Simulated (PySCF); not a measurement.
# Spin–spin coupling calculation of C₃H₉GaO₃

- system: C₃H₉GaO₃
- method: X3LYP/def2-SVPD indirect spin-spin coupling, non-relativistic, gas phase (PySCF 2.14.0)

The geometry comes from this level: GFN2-xTB. Figures and captions count atoms from 1; the log counts them from 0 in places.

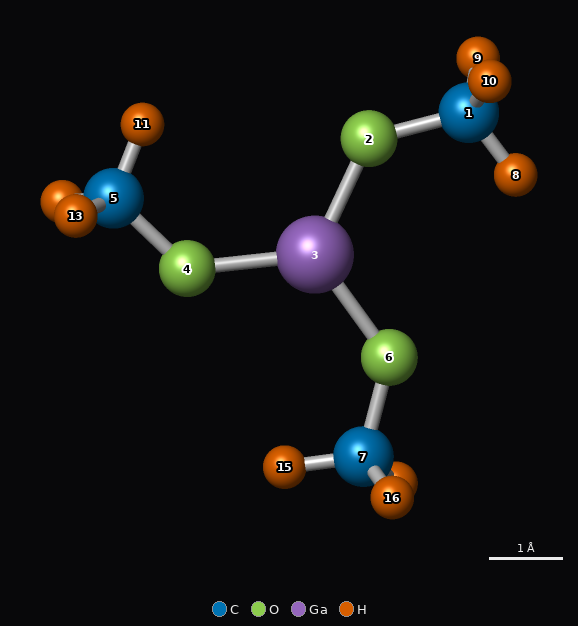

The structure as given in the input (ball-and-stick view, seen at a tilt; atoms are numbered from 1 in the order of the input). Sticks mark near contacts.

Input file
```
{"job": {"kind": "j", "xc": "X3LYP", "basis": "def2-SVPD"}, "charge": 0, "multiplicity": 1}
C     -0.804962     2.772124     0.091224
O      0.177008     1.757556     0.220894
Ga     0.011003     0.010710     0.004594
O      1.397253    -1.062028     0.227509
C      2.739823    -0.762556     0.569601
O     -1.563015    -0.665277    -0.429640
C     -1.938872    -2.011175    -0.666398
H     -1.793692     2.368246    -0.137404
H     -0.855192     3.323186     1.033827
H     -0.504017     3.448986    -0.712340
H      2.895993     0.302421     0.753905
H      2.996397    -1.320737     1.473762
H      3.387552    -1.079805    -0.251665
H     -2.802202    -2.237778    -0.035085
H     -1.135496    -2.714116    -0.436021
H     -2.215180    -2.120814    -1.718175
```

The first line tells a small driver script what to run in PySCF; the rest is the geometry in Å.

Hardware: 1 CPU thread, shared host.

Run as:
```bash
OMP_NUM_THREADS=1 python <driver script> task.json out
```

The program's output
```
coarse grid: 60744 points
cycle   1  E = -2269.3360703718  dE =  1.458e-01  |g| = 1.289e+00  |ddm| = 6.729e+00
cycle   2  E = -2268.5152440612  dE =  8.208e-01  |g| = 2.440e+00  |ddm| = 6.810e+00
cycle   3  E = -2269.6312933901  dE = -1.116e+00  |g| = 1.151e-01  |ddm| = 4.765e+00
cycle   4  E = -2269.6330265346  dE = -1.733e-03  |g| = 7.154e-02  |ddm| = 2.069e-01
cycle   5  E = -2269.6336210545  dE = -5.945e-04  |g| = 9.710e-03  |ddm| = 8.195e-02
cycle   6  E = -2269.6336357332  dE = -1.468e-05  |g| = 1.043e-03  |ddm| = 1.856e-02
cycle   7  E = -2269.6336359098  dE = -1.766e-07  |g| = 5.312e-04  |ddm| = 2.499e-03
final grid: 128888 points
cycle   8  E = -2269.6335870151  dE =  8.118e-08  |g| = 1.004e-03  |ddm| = 7.715e-03
cycle   9  E = -2269.6335864363  dE =  5.788e-07  |g| = 2.005e-03  |ddm| = 3.920e-03
cycle  10  E = -2269.6335872099  dE = -7.736e-07  |g| = 1.008e-04  |ddm| = 2.618e-03
cycle  11  E = -2269.6335872122  dE = -2.317e-09  |g| = 1.095e-05  |ddm| = 1.553e-04
cycle  12  E = -2269.6335872122  dE = -1.455e-11  |g| = 3.252e-06  |ddm| = 1.751e-05
```

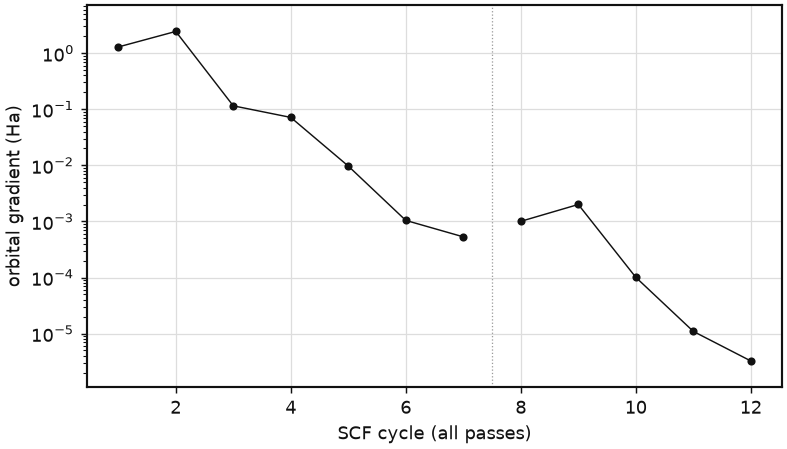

Convergence of the self-consistent field: orbital gradient against the SCF cycle. The dotted line marks the change from a coarse to the final integration grid. The first 7 cycles use a coarse grid, the final grid takes over at cycle 8, and the field converges after 12 cycles in all.

```
converged SCF energy = -2269.6335872122

Indirect spin-spin couplings (Hz)
  i      j    bonds     total        FC       PSO       DSO        SD
  0 C    1 O    1     16.507    17.866    -1.195    -0.165         -
  0 C    3 O    3     -0.015    -0.159     0.060     0.084         -
  0 C    5 O    3     -0.385    -0.352    -0.036     0.003         -
  0 C    7 H    1    181.149   180.064     0.192     0.892         -
  0 C    8 H    1    186.746   185.763     0.168     0.815         -
  0 C    9 H    1    186.596   185.611     0.168     0.817         -
  0 C   14 H    5     -0.155     0.035     0.139    -0.329         -
  1 O    4 C    3     -0.135    -0.110    -0.032     0.006         -
  1 O    6 C    3     -0.019    -0.163     0.060     0.083         -
  1 O    7 H    2     -2.828    -2.190    -0.619    -0.019         -
  1 O    8 H    2     -8.235    -7.450    -0.751    -0.035         -
  1 O    9 H    2     -7.846    -7.071    -0.743    -0.032         -
  1 O   10 H    4     -0.522    -0.375     0.068    -0.215         -
  1 O   11 H    4     -0.240    -0.290    -0.067     0.117         -
  1 O   12 H    4     -0.197    -0.240    -0.063     0.107         -
  1 O   14 H    4      0.336     0.001     0.005     0.330         -
  3 O    4 C    1     16.265    17.617    -1.187    -0.164         -
  3 O    6 C    3     -0.237    -0.207    -0.034     0.004         -
  3 O    7 H    4      0.331    -0.009     0.007     0.333         -
  3 O   10 H    2     -2.825    -2.189    -0.618    -0.017         -
  3 O   11 H    2     -8.186    -7.402    -0.750    -0.035         -
  3 O   12 H    2     -7.791    -7.019    -0.740    -0.033         -
  3 O   13 H    4     -0.272    -0.323    -0.071     0.122         -
  3 O   14 H    4     -0.515    -0.363     0.072    -0.224         -
  3 O   15 H    4     -0.152    -0.185    -0.060     0.094         -
  4 C    5 O    3     -0.043    -0.188     0.061     0.083         -
  4 C    7 H    5     -0.167     0.028     0.138    -0.332         -
  4 C   10 H    1    180.964   179.884     0.195     0.885         -
  4 C   11 H    1    186.887   185.909     0.167     0.812         -
  4 C   12 H    1    186.708   185.727     0.168     0.814         -
  5 O    6 C    1     16.294    17.645    -1.186    -0.165         -
  5 O    7 H    4     -0.497    -0.336     0.075    -0.236         -
  5 O    8 H    4     -0.208    -0.251    -0.069     0.111         -
  5 O    9 H    4     -0.168    -0.204    -0.064     0.100         -
  5 O   10 H    4      0.338     0.004     0.005     0.329         -
  5 O   13 H    2     -8.524    -7.731    -0.756    -0.037         -
  5 O   14 H    2     -2.835    -2.197    -0.619    -0.019         -
  5 O   15 H    2     -7.412    -6.647    -0.734    -0.031         -
  6 C   10 H    5     -0.157     0.033     0.139    -0.329         -
  6 C   13 H    1    186.994   186.014     0.168     0.812         -
  6 C   14 H    1    181.010   179.927     0.194     0.889         -
  6 C   15 H    1    186.293   185.306     0.169     0.819         -
  7 H    8 H    2    -10.538   -10.322     1.945    -2.161         -
  7 H    9 H    2    -10.420   -10.212     1.942    -2.149         -
  7 H   10 H    6     -0.490     0.019     0.470    -0.979         -
  7 H   11 H    6     -0.570     0.012     0.576    -1.158         -
  7 H   12 H    6     -0.575     0.010     0.575    -1.161         -
  7 H   14 H    6     -0.470     0.018     0.479    -0.966         -
  8 H    9 H    2    -10.274    -9.889     2.032    -2.417         -
  8 H   11 H    6     -0.265     0.011     0.391    -0.667         -
  8 H   12 H    6     -0.374    -0.008     0.556    -0.922         -
  8 H   13 H    6     -0.253     0.011     0.391    -0.654         -
  8 H   14 H    6     -0.558     0.011     0.579    -1.148         -
  8 H   15 H    6     -0.391    -0.009     0.581    -0.963         -
  9 H   11 H    6     -0.390    -0.008     0.573    -0.955         -
  9 H   12 H    6     -0.261     0.010     0.368    -0.638         -
  9 H   13 H    6     -0.354    -0.006     0.549    -0.896         -
  9 H   14 H    6     -0.568     0.012     0.591    -1.170         -
  9 H   15 H    6     -0.254     0.007     0.360    -0.621         -
 10 H   11 H    2    -10.549   -10.324     1.952    -2.178         -
 10 H   12 H    2    -10.387   -10.167     1.953    -2.172         -
 10 H   13 H    6     -0.560     0.016     0.591    -1.167         -
 10 H   14 H    6     -0.472     0.018     0.476    -0.966         -
 10 H   15 H    6     -0.564     0.007     0.571    -1.143         -
 11 H   12 H    2    -10.310    -9.923     2.032    -2.419         -
 11 H   13 H    6     -0.267     0.011     0.407    -0.685         -
 11 H   15 H    6     -0.361    -0.008     0.545    -0.898         -
 12 H   13 H    6     -0.384    -0.007     0.579    -0.956         -
 12 H   15 H    6     -0.239     0.009     0.340    -0.589         -
 13 H   14 H    2    -10.633   -10.404     1.950    -2.179         -
 13 H   15 H    2    -10.271    -9.884     2.032    -2.419         -
 14 H   15 H    2    -10.284   -10.076     1.945    -2.153         -
```

Summary

```csv
quantity,value
outcome,converged
total energy,−2269.633587 hartree
HOMO,−7.66 eV
LUMO,−1.11 eV
dipole moment,0.05 D
wall time,55 s
peak memory,1.1 GiB
```

Remarks

Settings chosen away from the usual ones: X3LYP/def2-SVPD. Spin–orbit coupling is left out, which matters for the heavy atoms.

Hardware: one thread of Arm Neoverse V1. The machine was shared with other jobs.
